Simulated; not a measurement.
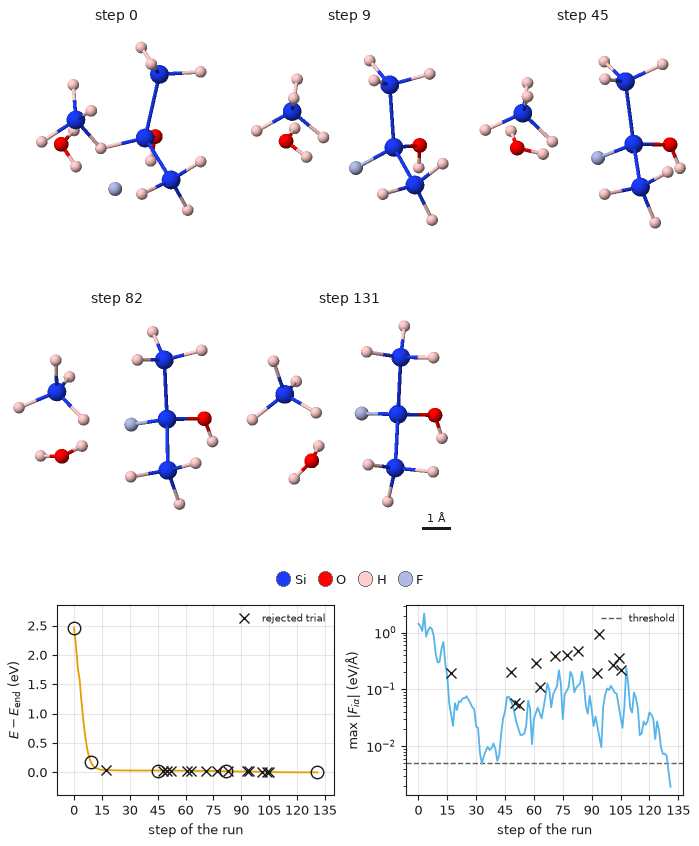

Frames of a relaxation of Si4H13O2F (started from a transition state, displaced along its imaginary mode), marked on the history of the run. Style: ball-and-stick. Shown at a tilt.

Level of theory: RKS PBE0-D4/def2-TZVP. Set-up: force threshold 0.005 eV/Å; at most 200 steps.

Q: Describe the path.

A: The atom that moves furthest after the best rigid fit is an H atom (2.97 Å). Largest moves by element: H 2.97 Å, F 2.44 Å, O 1.93 Å, Si 1.07 Å. Among the contacts that change: H–Si 1.653 → 4.041 Å, Si–Si 2.696 → 4.629 Å, Si–Si 3.437 → 4.483 Å, F–Si 2.216 → 1.625 Å. New bonds form: F–Si (2.22 → 1.62 Å). Bonds break: H–Si (1.65 → 4.04 Å). Among the angles between lasting bonds that change: Si–Si–O 124.0° → 110.6°, H–Si–H 99.4° → 110.8°, Si–O–H 107.6° → 118.8°. Among other motions, groups turn about Si–Si by about 55°. The energy falls by 2.462 eV in 117 accepted moves (131 points after the start). Largest force component: 1.4 eV/Å at the start, 0.0019 eV/Å at the end. The line search rejected the trial steps at points 17, 48, 50, 52, 61, 63, 71, 77 and more of the run, counted from 0. The forces were under the threshold at step 33 (counted from 0), but the run went on from there. The run took about 240 s of wall time on a shared GPU. From step 0 to 9: H atoms move most (1.32 Å), energy −2.286 eV. From step 9 to 45: an H atom moves most (1.12 Å), energy −0.146 eV. From step 45 to 82: an H atom moves most (1.66 Å), energy −0.014 eV. From step 82 to 131: an H atom moves most (1.17 Å), energy −0.017 eV.

```tsv
step	E − E(0), eV	largest force component, eV/Å	note
0	0.0000	1.4327	
1	-0.3033	1.2958	
2	-0.6793	1.0656	
3	-0.8837	2.1772	
4	-1.2596	0.8522	
5	-1.5725	1.0885	
6	-1.8494	1.2410	
7	-2.0527	1.1608	
8	-2.1895	0.8595	
9	-2.2858	0.4172	
10	-2.3387	0.2980	
16	-2.4241	0.0575	
23	-2.4278	0.0699	
29	-2.4307	0.0447	
35	-2.4310	0.0083	
42	-2.4311	0.0070	
48	-2.4314	0.1997	rejected
55	-2.4333	0.0165	
61	-2.4333	0.2898	rejected
67	-2.4370	0.1262	
74	-2.4395	0.1242	
80	-2.4433	0.1710	
86	-2.4472	0.1211	
93	-2.4466	0.1914	rejected
99	-2.4516	0.0974	
106	-2.4565	0.0210	
112	-2.4604	0.0876	
118	-2.4615	0.0237	
125	-2.4624	0.0192	
131	-2.4625	0.0019
```

Hardware: one NVIDIA H100 GPU, with 4 threads of AMD EPYC 7R13. The host and GPU were shared, and the program was a development build.
